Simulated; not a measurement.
# The band structure of AlN

A single layer of AlN with a hexagonal cell, flat, a = 3.091 Å in the plane. These bands were calculated with the LDA functional (a plane-wave cutoff of 420 eV and 9 × 9 × 1 k-points). Dots are the computed points. Zero is the top of the valence band.

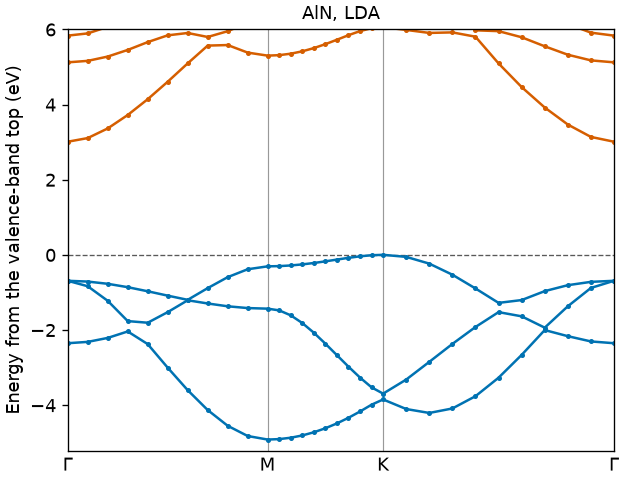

**Where on the path is the highest filled state?** At K.

**Where does the lowest empty state lie?** At Γ.

**Is the gap on this path direct, and how large is it?** Indirect, 3.01 eV; the smallest vertical gap is 3.70 eV.

Gaps from LDA tend to fall short of measured ones, often by a third or more.

Run time: 1 s on 4 threads of Intel Xeon 6975P-C (Granite Rapids), shared host (SCF and bands, LDA, AlN, 2 atoms, k-mesh 9×9×1, cutoff 420 eV).
